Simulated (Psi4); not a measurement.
# One shape, several levels: SnHClF (SMILES [F][SnH][Cl])

Wanted: a comparison of 3 runs (UHF/STO-3G, UB97-D3(BJ)/3-21G, UPBE0-1/3/def2-TZVPPD) of SnHClF. 

The calculation is run with Psi4 1.11.

6 further runs of the same task are left out: 2 that didn't finish, 4 set aside as unsound or not needed.

**1. The molecule**

The species is SnHClF (4 atoms), meant as a doublet with charge 0. As SMILES, `[F][SnH][Cl]`. The coordinates come from a PBE0-D4/def2-TZVP relaxation.

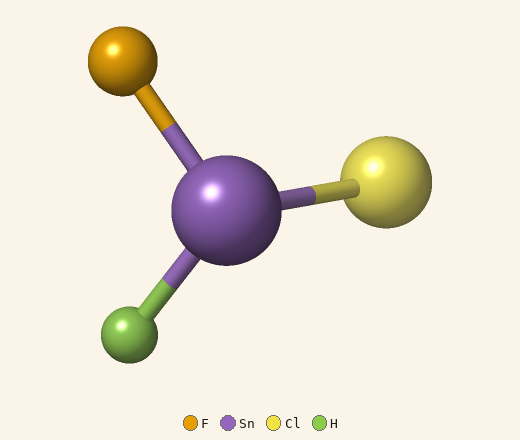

The structure, seen from a chosen angle (fluorine amber, tin purple, chlorine yellow, hydrogen green).

**2. A single-point energy at UHF/STO-3G (run 1)**

input.in reads:

```
memory 1600 MB

molecule mol {
  0 2
  F     -1.514800     0.261000     0.860600
  Sn    -0.250500    -0.208700    -0.509900
  Cl     1.378000    -1.422400     0.633500
  H      0.442800     1.309900    -1.004300
  symmetry c1
}

set globals {
  basis         STO-3G
  reference     uhf
  puream        true
  e_convergence 1e-09
  d_convergence 1e-08
  scf_type      pk
  maxiter       200
}

result, w = energy('hf', return_wfn=True)
oeprop(w, 'DIPOLE', 'QUADRUPOLE', 'MAYER_INDICES', title='HF')
```

The run is started by

```console
$ psi4 -i input.in -o input.out -n 1
```

input.out:

```text
[...]
  Running in c1 symmetry.
[...]
  Nuclear repulsion =  360.510599658401702
[...]
  Multiplicity = 2
[...]
  Nalpha       = 39
  Nbeta        = 38
[...]
    Number of basis functions: 42
[...]
   @UHF iter   1: -6516.43523279178135   -3.33418e+00   8.50708e-03 ADIIS/DIIS
[...]
   @UHF iter  15: -6516.54132329828826    1.81899e-12   5.36874e-09 DIIS
[...]
   @S^2 Observed:                7.536399040E-01
[...]
    Orbital Energies [Eh]
    ---------------------
    Alpha Occupied:
       1A   -1029.936101     2A   -153.567804     3A   -145.397675
       4A   -145.396992     5A   -145.396753     6A   -103.588113
       7A    -29.645480     8A    -26.628670     9A    -26.627362
      10A    -26.626384    11A    -25.805391    12A    -18.230005
      13A    -18.229816    14A    -18.229177    15A    -18.228551
      16A    -18.228114    17A    -10.285244    18A     -7.728891
      19A     -7.724153    20A     -7.723715    21A     -4.860298
      22A     -3.615675    23A     -3.612591    24A     -3.608884
      25A     -1.401935    26A     -0.987458    27A     -0.933606
      28A     -0.932811    29A     -0.930796    30A     -0.928469
      31A     -0.910425    32A     -0.553164    33A     -0.457839
      34A     -0.442711    35A     -0.411566    36A     -0.389578
[...]
  @UHF Final Energy: -6516.54132329828826
   => Energetics <=
    Nuclear Repulsion Energy =            360.5105996584017021
    One-Electron Energy =               -9736.2071080632558733
    Two-Electron Energy =                2859.1551851065646588
    Total Energy =                      -6516.5413232982882619
  UHF NO Occupations:
  HONO-2 :   37  A 1.9996981
  HONO-1 :   38  A 1.9986259
[...]
 Multipole Moments:
 ------------------------------------------------------------------------------------
     Multipole            Electronic (a.u.)      Nuclear  (a.u.)        Total (a.u.)
 ------------------------------------------------------------------------------------
 L = 1.  Multiply by 2.5417464519 to convert [e a0] to [Debye]
 Dipole X            :         -4.9269502            4.1448431           -0.7821071
 Dipole Y            :          1.8637405           -1.5166025            0.3471381
 Dipole Z            :         -5.8832684            4.5878777           -1.2953908
 Magnitude           :                                                    1.5524927
 L = 2.  Multiply by 1.3450342976 to convert [e a0^2] to [Debye ang]
 Quadrupole XX       :       -234.2160389          200.9102224          -33.3058165
 Quadrupole XY       :        126.5170255         -123.6613405            2.8556850
[...]
```

Wall time 2.4 s (1 thread of Intel Xeon Platinum 8259CL at 2.50GHz (Skylake/Cascade Lake), shared host); peak memory 0.19 GiB.

**3. A single-point energy at UB97-D3(BJ)/3-21G (ddCOSMO chlorobenzene) (run 2)**

clfhsn.in reads:

```
memory 1600 MB

molecule m {
  0 2
  F     -2.86255713     0.49321852     1.62629830
  Sn    -0.47337639    -0.39438584    -0.96357135
  Cl     2.60404260    -2.68794644     1.19714150
  H      0.83677073     2.47535225    -1.89785195
  units bohr
  symmetry c1
  no_reorient
  no_com
}

set basis 3-21G
set reference uks
set scf_type pk
set ddx true
set ddx_model cosmo
set ddx_solvent chlorobenzene
set ddx_radii_set uff

energy('b97-d3bj')
```

The run is started by

```console
$ psi4 clfhsn.in clfhsn.out -n 1
```

clfhsn.out:

```text
[...]
  Running in c1 symmetry.
[...]
  Nuclear repulsion =  360.510600002338037
[...]
  Multiplicity = 2
[...]
  Nalpha       = 39
  Nbeta        = 38
[...]
    Number of basis functions: 57
[...]
   @UKS iter   1: -6560.42551569296211   -4.41425e+00   1.24320e-02 DIIS/ADIIS
[...]
   @UKS iter  10: -6560.61718695816126   -3.42970e-09   3.30939e-07 DIIS
[...]
   @S^2 Observed:                7.519553077E-01
[...]
    Orbital Energies [Eh]
    ---------------------
    Alpha Occupied:
       1A   -1022.027809     2A   -151.353677     3A   -141.195889
       4A   -141.195706     5A   -141.195213     6A    -99.930827
       7A    -29.293548     8A    -25.012778     9A    -25.011503
      10A    -25.010380    11A    -24.083101    12A    -17.774384
      13A    -17.773444    14A    -17.772506    15A    -17.772451
      16A    -17.771657    17A     -9.144810    18A     -6.991346
      19A     -6.983346    20A     -6.982741    21A     -4.659438
      22A     -3.241902    23A     -3.237671    24A     -3.236687
      25A     -1.112912    26A     -1.096640    27A     -1.092613
      28A     -1.091182    29A     -1.088499    30A     -1.000822
      31A     -0.742929    32A     -0.454000    33A     -0.348883
      34A     -0.345652    35A     -0.315742    36A     -0.293385
[...]
  @UKS Final Energy: -6560.61718695816126
   => Energetics <=
    Nuclear Repulsion Energy =            360.5106000023380375
    One-Electron Energy =               -9767.1017485359225248
    Two-Electron Energy =                3049.6198950212719865
    DFT Exchange-Correlation Energy =    -203.6312838764906417
    Empirical Dispersion Energy =          -0.0061096360272679
    VV10 Nonlocal Energy =                  0.0000000000000000
    DD Solvation Energy =                 -0.0085399333317618
    Total Energy =                      -6560.6171869581612555
[...]
 Multipole Moments:
 ------------------------------------------------------------------------------------
     Multipole            Electronic (a.u.)      Nuclear  (a.u.)        Total (a.u.)
 ------------------------------------------------------------------------------------
 L = 1.  Multiply by 2.5417464519 to convert [e a0] to [Debye]
 Dipole X            :          3.8471521           -4.3263387           -0.4791866
 Dipole Y            :         59.0156078          -58.5000625            0.5155453
 Dipole Z            :         13.7751622          -15.0883292           -1.3131670
 Magnitude           :                                                    1.4899041
[...]
```

It took 9.6 s on 1 thread of Intel Xeon Platinum 8259CL at 2.50GHz (Skylake/Cascade Lake), shared host; peak memory 0.33 GiB.

**4. The energy at UPBE0-1/3/def2-TZVPPD (density fitting, core potential) (run 3)**

input.json reads:

```json
{
 "schema_name": "qcschema_input",
 "schema_version": 1,
 "molecule": {
  "schema_name": "qcschema_molecule",
  "schema_version": 2,
  "symbols": ["F", "Sn", "Cl", "H"],
  "geometry": [-2.86255713, 0.49321852, 1.6262983, -0.47337639, -0.39438584, -0.96357135, 2.6040426, -2.68794644, 1.1971415, 0.83677073, 2.47535225, -1.89785195],
  "molecular_charge": 0,
  "molecular_multiplicity": 2,
  "fix_com": true,
  "fix_orientation": true
 },
 "driver": "energy",
 "model": {
  "method": "pbe0-13",
  "basis": "def2-TZVPPD"
 },
 "keywords": {
  "reference": "uks",
  "scf_type": "disk_df"
 }
}
```

The run is started by

```console
$ psi4 --qcschema input.json -n 1 --memory 1600MB
```

stdout:

```text
[...]
    !!!  WARNING: ECP capability is in beta. Please check occupations closely.  !!!
[...]
  Running in c1 symmetry.
[...]
  Nuclear repulsion =  174.577244549676152
[...]
  Multiplicity = 2
[...]
  Nalpha       = 25
  Nbeta        = 24
[...]
    Number of basis functions: 164
[...]
   @DF-UKS iter   1:  -774.58141543575903   -1.23561e+00   4.85325e-03 DIIS/ADIIS
[...]
   @DF-UKS iter   9:  -774.82472124112269   -2.92029e-07   8.66596e-07 DIIS
[...]
   @S^2 Observed:                7.557492729E-01
[...]
    Orbital Energies [Eh]
    ---------------------
    Alpha Occupied:
       1A   -102.052089     2A    -24.904703     3A     -9.648931
       4A     -7.351899     5A     -7.346741     6A     -7.346192
       7A     -5.282963     8A     -3.601799     9A     -3.598570
      10A     -3.596715    11A     -1.230794    12A     -1.135329
      13A     -1.131698    14A     -1.129389    15A     -1.127867
      16A     -1.111412    17A     -0.868791    18A     -0.570974
      19A     -0.458745    20A     -0.448494    21A     -0.441076
      22A     -0.403644    23A     -0.370908    24A     -0.363241
      25A     -0.286948
    Alpha Virtual:
[...]
  @DF-UKS Final Energy:  -774.82472124112269
   => Energetics <=
    Nuclear Repulsion Energy =            174.5772445496761520
    One-Electron Energy =               -1500.3889132982531009
    Two-Electron Energy =                 589.6000875444527765
    DFT Exchange-Correlation Energy =     -38.6131400369985442
    Empirical Dispersion Energy =           0.0000000000000000
    VV10 Nonlocal Energy =                  0.0000000000000000
    Total Energy =                       -774.8247212411226883
[...]
 Multipole Moments:
 ------------------------------------------------------------------------------------
     Multipole            Electronic (a.u.)      Nuclear  (a.u.)        Total (a.u.)
 ------------------------------------------------------------------------------------
 L = 1.  Multiply by 2.5417464519 to convert [e a0] to [Debye]
 Dipole X            :         -8.8740505            8.9282002            0.0541497
 Dipole Y            :         47.6208333          -47.4572590            0.1635743
 Dipole Z            :        -13.0946885           11.8916686           -1.2030199
 Magnitude           :                                                    1.2152965
[...]
```

The result, in JSON:

```text
{
 "driver": "energy",
 "model": {
  "method": "pbe0-13",
  "basis": "def2-TZVPPD"
 },
 "success": true,
 "return_result": -774.8247212411227,
 "properties": {
  "calcinfo_nbasis": 164,
  "calcinfo_nmo": 164,
  "calcinfo_nalpha": 25,
  "calcinfo_nbeta": 24,
  "calcinfo_natom": 4,
  "nuclear_repulsion_energy": 174.57724454967615,
  "return_energy": -774.8247212411227,
  "scf_one_electron_energy": -1500.388913298253,
  "scf_two_electron_energy": 589.6000875444528,
  "scf_xc_energy": -38.613140036998544,
  "scf_dipole_moment": [0.05414967394641046, 0.16357428390593043, -1.203019935515643],
  "scf_total_energy": -774.8247212411227,
  "scf_iterations": 9
 }
}
```

Run time: 14 s. Hardware: 1 thread of Intel Xeon Platinum 8259CL at 2.50GHz (Skylake/Cascade Lake), shared host; peak memory 0.59 GiB.

**5. Overview of the runs**

```
run                                                    level  Cartesian functions  SCF convergence threshold   energy (Eh)  dipole moment (D)  HOMO energy (eV)  LUMO energy (eV)  wall time
  1                                               UHF/STO-3G                   no                      1e-09  -6516.541323               3.95             -6.86              3.31      2.4 s
  2                UB97-D3(BJ)/3-21G (ddCOSMO chlorobenzene)                  yes                          –  -6560.617187               3.79             -5.53             -4.72      9.6 s
  3  UPBE0-1/3/def2-TZVPPD (density fitting, core potential)                   no                          –   -774.824721               3.09             -7.81             -4.11       14 s
```

**6. Results**

| quantity | value |
| --- | --- |
| run 3: total energy | -774.82472 Eh |
| run 3: dipole moment | 3.09 D |
| run 3: HOMO energy (highest over α and β) | -7.81 eV |
| run 3: LUMO energy (lowest over α and β) | -4.11 eV |
| run 3: ⟨S²⟩ | 0.756 |

**Reading.** The dipole moment (its size) runs from 3.09 D (UPBE0-1/3/def2-TZVPPD) to 3.95 D (UHF/STO-3G). The two ends differ in method and basis and core potential. Totals of different functionals can't be ranked against each other. Some runs of one species differ in core potentials or relativity; totals across that change don't compare. In run 1 the basis is minimal, so the values are rough. In runs 1, 2 relativity is left out where basis or elements ask for it. All runs together took 26 s, the longest 14 s.
